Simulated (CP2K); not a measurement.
# GFN1-xTB run of C2H4SSi (SMILES C#C[SiH2]S)

What is the energy change on altering one bond length of C2H4SSi at GFN1-xTB? 

The results are computed with CP2K 2026.2.

2 further runs of the same task are left out: 2 that didn't finish.

## 1. The molecule

C2H4SSi: 8 atoms, total charge 0, spin state singlet. As SMILES, `C#C[SiH2]S`. The shape is that of a GFN2-xTB optimisation. This is one conformer, not always the lowest.

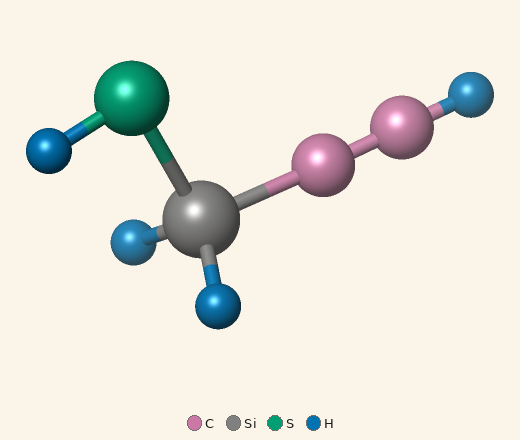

The structure, seen from a chosen angle (carbon pink, silicon grey, sulfur teal, hydrogen blue).

## 2. Energy and forces at GFN1-xTB

File molecule.xyz:

```xyz
8

C      0.163160     1.776580    -1.567620
C      0.223290     0.971940    -0.676920
Si     0.288880    -0.292760     0.658860
S     -1.241690    -1.725270     0.132490
H      0.111140     2.483490    -2.344960
H     -0.061880     0.284260     1.952520
H      1.571960    -0.988220     0.661540
H     -1.054860    -2.510030     1.184080
```

File job.inp:

```
&GLOBAL
  PROJECT_NAME job
  RUN_TYPE ENERGY_FORCE
  PRINT_LEVEL MEDIUM
&END GLOBAL

&FORCE_EVAL
  METHOD Quickstep
  &DFT
    CHARGE 0
    MULTIPLICITY 1
    &QS
      METHOD XTB
      EPS_DEFAULT 1.0E-10
      &XTB
        GFN_TYPE 1
        CHECK_ATOMIC_CHARGES F
      &END XTB
    &END QS
    &POISSON
      PERIODIC NONE
      POISSON_SOLVER ANALYTIC
    &END POISSON
    &SCF
      SCF_GUESS ATOMIC
      EPS_SCF 1.0E-07
      MAX_SCF 150
      ADDED_MOS 2
      &DIAGONALIZATION
        ALGORITHM STANDARD
      &END DIAGONALIZATION
      &MIXING
        METHOD BROYDEN_MIXING
        ALPHA 0.4
        NBUFFER 8
      &END MIXING
      &SMEAR ON
        METHOD FERMI_DIRAC
        ELECTRONIC_TEMPERATURE [K] 300
      &END SMEAR
    &END SCF
    &PRINT
      &MOMENTS
        PERIODIC F
        REFERENCE COM
        MAX_MOMENT 1
      &END MOMENTS
      &MO ON
        ENERGIES T
        OCCUPATION_NUMBERS T
        NDIGITS 6
        &EACH
          QS_SCF 0
        &END EACH
        ADD_LAST NUMERIC
      &END MO
      &HIRSHFELD OFF
      &END HIRSHFELD
    &END PRINT
  &END DFT
  &SUBSYS
    &CELL
      ABC [angstrom] 18.8 21 20.3
      PERIODIC NONE
    &END CELL
    &TOPOLOGY
      COORD_FILE_NAME molecule.xyz
      COORD_FILE_FORMAT XYZ
      &CENTER_COORDINATES
      &END CENTER_COORDINATES
    &END TOPOLOGY
  &END SUBSYS
  &PRINT
    &FORCES ON
    &END FORCES
  &END PRINT
&END FORCE_EVAL
```

Command:

```
$ OMP_NUM_THREADS=1 cp2k.psmp -i job.inp -o job.out
```

Output:

```text
CP2K| version string:                                       CP2K version 2026.2
[...]
 GLOBAL| Method name                                                        CP2K
[...]
 GLOBAL| Run type                                                   ENERGY_FORCE
[...]
                             - Atoms:                                          8
[...]
                             - Spherical basis functions:                     34
[...]
 Number of electrons:                                                         22
[...]
     1 NoMix/Diag. 0.40E+00    0.0     0.31651521       -11.8967240574 -1.19E+01
[...]
    60 Broy./Diag. 0.40E+00    0.0     0.00000010       -11.9194972530 -2.32E-09
  *** SCF run converged in    60 steps ***
[...]
  Fermi energy:                                                -0.27822783787443
[...]
 TB_DIPOLE| Moment [Debye]          0.19516129      -0.25952190       0.52795184
 TB_DIPOLE| Derivative [a.u.]       0.00000000       0.00000000       0.00000000
[...]
 ENERGY| Total FORCE_EVAL ( QS ) energy [hartree]            -11.919497262864285
 FORCES| Atomic forces [hartree/bohr]
 FORCES|   Atom     x               y               z               |f|
 FORCES|      1 -5.76151663E-04  1.01406203E-02 -1.08519663E-02   1.48636908E-02
 FORCES|      2  2.39012486E-03 -1.55560132E-02  1.84707792E-02   2.42666835E-02
 FORCES|      3 -2.20930362E-02 -2.30589029E-02 -5.29872113E-03   3.23711553E-02
 FORCES|      4  1.71334146E-02  1.62857990E-02  5.83346126E-03   2.43476983E-02
 FORCES|      5 -3.88109374E-04  4.66394033E-03 -5.17089353E-03   6.97431775E-03
 FORCES|      6  5.12378560E-03  1.27194402E-03 -3.45960929E-03   6.31188695E-03
 FORCES|      7 -1.02189228E-03  6.08884436E-03  1.46517337E-03   6.34547260E-03
 FORCES|      8 -5.68135535E-04  1.63768120E-04 -9.88223528E-04   1.15160051E-03
 FORCES| Sum     1.14925430E-17  1.67129765E-16 -4.77048956E-17
 FORCES| Total atomic force                                       1.74184368E-16
[...]
```

Run time: 0.3 s. Hardware: 1 thread of Arm Neoverse V2, shared host.

## 3. The distorted shape at the same level

File molecule.xyz:

```xyz
8

C      0.373623     1.430357    -2.343841
C      0.433753     0.625717    -1.453141
Si     0.499343    -0.638983    -0.117361
S     -1.031227    -2.071493    -0.643731
H      0.321603     2.137267    -3.121181
H     -0.061880     0.284260     1.952520
H      1.782423    -1.334443    -0.114681
H     -0.844397    -2.856253     0.407859
```

File job.inp:

```
&FORCE_EVAL
   METHOD Quickstep
   &DFT
      &QS
         METHOD XTB
         EPS_DEFAULT 1.0E-10
         &XTB
            GFN_TYPE 1
            CHECK_ATOMIC_CHARGES F
         &END XTB
      &END QS
      &POISSON
         PERIODIC NONE
         POISSON_SOLVER ANALYTIC
      &END POISSON
      &SCF
         SCF_GUESS ATOMIC
         EPS_SCF 1.0E-07
         MAX_SCF 150
         ADDED_MOS 2
         &DIAGONALIZATION
            ALGORITHM STANDARD
         &END DIAGONALIZATION
         &MIXING
            METHOD BROYDEN_MIXING
            ALPHA 0.4
            NBUFFER 8
         &END MIXING
         &SMEAR ON
            METHOD FERMI_DIRAC
            ELECTRONIC_TEMPERATURE [K] 300
         &END SMEAR
      &END SCF
      &PRINT
         &MOMENTS
            PERIODIC F
            REFERENCE COM
            MAX_MOMENT 1
         &END MOMENTS
         &MO ON
            ENERGIES T
            OCCUPATION_NUMBERS T
            NDIGITS 6
            &EACH
               QS_SCF 0
            &END EACH
            ADD_LAST NUMERIC
         &END MO
         &HIRSHFELD OFF
         &END HIRSHFELD
      &END PRINT
   &END DFT
   &SUBSYS
      &CELL
         ABC 18.8 21 21.1
         PERIODIC NONE
      &END CELL
      &TOPOLOGY
         COORD_FILE_NAME molecule.xyz
         COORD_FILE_FORMAT XYZ
         &CENTER_COORDINATES
         &END CENTER_COORDINATES
      &END TOPOLOGY
   &END SUBSYS
   &PRINT
      &FORCES ON
      &END FORCES
   &END PRINT
&END FORCE_EVAL

&GLOBAL
   PROJECT_NAME job
   RUN_TYPE ENERGY_FORCE
   PRINT_LEVEL MEDIUM
&END GLOBAL
```

Command:

```
$ OMP_NUM_THREADS=1 cp2k.psmp -i job.inp -o job.out
```

Output:

```text
CP2K| version string:                                       CP2K version 2026.2
[...]
 GLOBAL| Method name                                                        CP2K
[...]
 GLOBAL| Run type                                                   ENERGY_FORCE
[...]
                             - Atoms:                                          8
[...]
                             - Spherical basis functions:                     34
[...]
 Number of electrons:                                                         22
[...]
     1 NoMix/Diag. 0.40E+00    0.0     0.80656437       -11.7968580187 -1.18E+01
[...]
    65 Broy./Diag. 0.40E+00    0.0     0.00000006       -11.8351351358 -3.14E-08
  *** SCF run converged in    65 steps ***
[...]
  Fermi energy:                                                -0.30238808891240
[...]
 TB_DIPOLE| Moment [Debye]          0.50318370      -0.87277234      -0.81645661
 TB_DIPOLE| Derivative [a.u.]       0.00000000       0.00000000       0.00000000
[...]
 ENERGY| Total FORCE_EVAL ( QS ) energy [hartree]            -11.835135136049960
 FORCES| Atomic forces [hartree/bohr]
 FORCES|   Atom     x               y               z               |f|
 FORCES|      1 -7.07485005E-04  1.03753836E-02 -1.04058095E-02   1.47115598E-02
 FORCES|      2  1.63023426E-03 -1.35548606E-02  2.12154955E-02   2.52287367E-02
 FORCES|      3 -3.40230224E-02 -4.54591844E-03  3.32249574E-02   4.77716362E-02
 FORCES|      4  1.79666517E-02  1.85054557E-02  9.74856106E-03   2.75733006E-02
 FORCES|      5 -2.64004039E-04  4.35879544E-03 -5.44550495E-03   6.98013753E-03
 FORCES|      6  1.67684101E-02 -2.21723699E-02 -5.28654260E-02   5.97289446E-02
 FORCES|      7 -6.32146493E-04  6.93142975E-03  5.90201242E-03   9.12568234E-03
 FORCES|      8 -7.38638072E-04  1.02084418E-04 -1.37428597E-03   1.56354384E-03
 FORCES| Sum     1.59811400E-16 -6.68275114E-17  4.87240456E-16
 FORCES| Total atomic force                                       5.17115908E-16
[...]
```

Run time: 0.32 s. Hardware: 1 thread of Arm Neoverse V2, shared host.

## 4. Outcome

Level: GFN1-xTB.

```
                                                          quantity         value
                                         first shape: total energy  -11.91950 Eh
            first shape: dipole moment (from atomic charges alone)        0.62 D
                                          first shape: HOMO energy     -11.42 eV
                                          first shape: LUMO energy      -6.67 eV
                                        first shape: HOMO–LUMO gap       4.75 eV
                                    first shape: dispersion energy  -7.45 kJ/mol
                             first shape: largest force on an atom    1.665 eV/Å
                                     distorted shape: total energy  -11.83514 Eh
        distorted shape: dipole moment (from atomic charges alone)        1.30 D
                                      distorted shape: HOMO energy     -10.99 eV
                                      distorted shape: LUMO energy      -7.33 eV
                                    distorted shape: HOMO–LUMO gap       3.66 eV
                                distorted shape: dispersion energy  -8.40 kJ/mol
                         distorted shape: largest force on an atom    3.071 eV/Å
energy change with the Si3–H6 bond stretched from 1.459 to 2.335 Å      2.296 eV
```

What this shows: One bond (distorted shape) is far stretched, which a spin-restricted single reference describes badly. With the Si3–H6 bond stretched from 1.459 to 2.335 Å the energy rises by 2.30 eV (53 kcal/mol). The first shape isn't relaxed at this level, so the change isn't measured from a minimum. A restricted reference can't describe the breaking bond well at this length. The largest force (first shape) is 1.66 eV/Å: the shape isn't a stationary point for this species at this level. The dipole (first shape) comes from point charges on the atoms alone, without atomic dipoles, so it is partial. The dipole (distorted shape) comes from point charges on the atoms alone, without atomic dipoles, so it is partial.
